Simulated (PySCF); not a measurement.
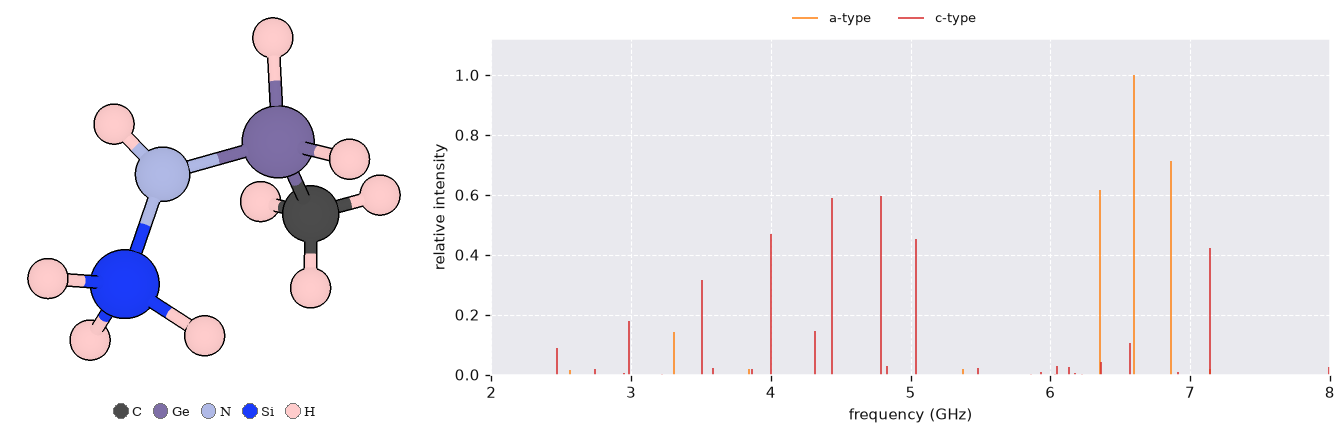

CH₉GeNSi, SMILES [CH3][GeH2][NH][SiH3], singlet. Simulated rotational absorption lines between 2 and 8 GHz at 2 K: rigid rotor with the equilibrium constants and dipole of one optimised conformer (PBE0-D3(BJ)/def2-SVP, PySCF 2.14.0), commonest isotopes; no centrifugal distortion, hyperfine structure, internal rotation or nuclear-spin weights; lines within 1 MHz of each other are summed. Lines of different type are drawn apart.

Q: What are the rotational constants, and what kind of rotor is it?

A: Rotational constants A, B, C = 6.818, 1.781, 1.524 GHz; Ray's κ = −0.90, a near-prolate asymmetric top.

Q: Assign the strongest lines, as J(Ka,Kc).

A:
| GHz | upper | lower | type | relative intensity |
| --- | --- | --- | --- | --- |
| 6.60 | 2(0,2) | 1(0,1) | a | 1.00 |
| 6.87 | 2(1,1) | 1(1,0) | a | 0.71 |
| 6.35 | 2(1,2) | 1(1,1) | a | 0.62 |
| 4.79 | 2(1,2) | 2(0,2) | c | 0.60 |
| 4.44 | 3(1,3) | 3(0,3) | c | 0.59 |
| 4.00 | 4(1,4) | 4(0,4) | c | 0.47 |

Note: coarse grid, loose stop and no frequency check, small forces are noise and the end may be a saddle.

The PBE0-D3(BJ)/def2-SVP geometry optimisation behind this (13 atoms in its input) took 26 s (wall time) on one thread of Arm Neoverse V2, with a peak memory of 0.53 GiB. The host was shared, so the time is rough.
